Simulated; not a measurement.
# C$_{2}$H$_{5}$BO (charge +1): single-point calculation

The run: single-point calculation of C$_{2}$H$_{5}$BO, charge +1, multiplicity 2. Method and program: HF/3-21G, UHF.

The geometry was optimised with HF/3-21G.

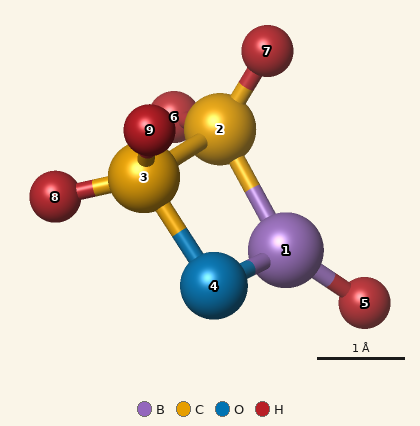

Figure 1. The structure (ball-and-stick view, seen at a tilt; atoms are numbered from 1 in the order of the input). Bond lengths as drawn: B–C 1.60 Å, B–H 1.18 Å, B–O 1.39 Å, C–C 1.57 Å, C–H 1.08 Å and C–O 1.50 Å.

Input file:
```yaml
crystal:
  periodic: [false, false, false]
  atoms:
    - symbol: B
      position_ang: [-0.411033, 0.317035, -1.114447]
    - symbol: C
      position_ang: [0.506746, 0.622415, 0.166255]
    - symbol: C
      position_ang: [-0.094254, -0.740588, 0.649254]
    - symbol: O
      position_ang: [-0.893408, -0.882246, -0.607094]
    - symbol: H
      position_ang: [-0.694041, 0.792780, -2.157046]
    - symbol: H
      position_ang: [0.237143, 1.473520, 0.779049]
    - symbol: H
      position_ang: [1.579900, 0.613134, 0.021922]
    - symbol: H
      position_ang: [-0.747535, -0.687858, 1.503811]
    - symbol: H
      position_ang: [0.604983, -1.554492, 0.741195]
basis:
  gaussian: {orbitals: 3-21G.json}
magnetization: {spin_polarized: true, initial_magnetization: 1}
hamiltonian: {xc: hf}
total_charge: 1
```

Machine: 1 thread of AMD EPYC (Zen 5), 16 GiB of memory available, shared host.

Launch command:
```bash
dft run job.yaml --threads 1 --pin off --max-ram 3480MiB --events-out events.jsonl --progress --plain --runs-dir runs
```

What the program printed:
```
Functional definition: HF
  name "HF"
  exchange = exact_x
  correlation = 0
565 factors; integrals over basis functions are off by at most 1.0e-3 eV
mean field evaluation 1: about -4806.7658 eV, gradient 3.2e1 eV
mean field evaluation 2: about -4807.0695 eV, gradient 3.2e1 eV
mean field evaluation 4: about -4811.4311 eV, gradient 2.9e0 eV
mean field evaluation 8: about -4811.5710 eV, gradient 4.2e-1 eV
mean field evaluation 16: about -4811.5994 eV, gradient 2.3e-1 eV
mean field evaluation 32: about -4812.1007 eV, gradient 1.5e-1 eV
mean field evaluation 64: about -4812.0896 eV, gradient 3.1e-2 eV
mean field evaluation 96: about -4812.0762 eV, gradient 2.8e-1 eV
mean field evaluation 128: about -4812.0836 eV, gradient 5.1e-2 eV
mean field evaluation 160: about -4812.1039 eV, gradient 2.8e-1 eV
mean field -4812.10532785 eV, -176.8416090363 hartree, gradient 2.8e-6 eV, S^2 0.757446; 3 other end points of the search recorded, 0 dependent functions left out
reference -4812.10532785 eV, -176.8416090363 hartree; 15, 14 occupied and 31, 32 virtual orbitals, 565 factors
Total energy: -4812.10532785 eV, -176.8416090363 hartree
```

Summary:

- outcome: converged
- total energy: −176.841609 hartree
- basis functions: 46
- ⟨S²⟩: 0.757
- SCF solution under orbital rotations: stable
- wall time: 0.72 s
- peak memory: 0.1 GiB
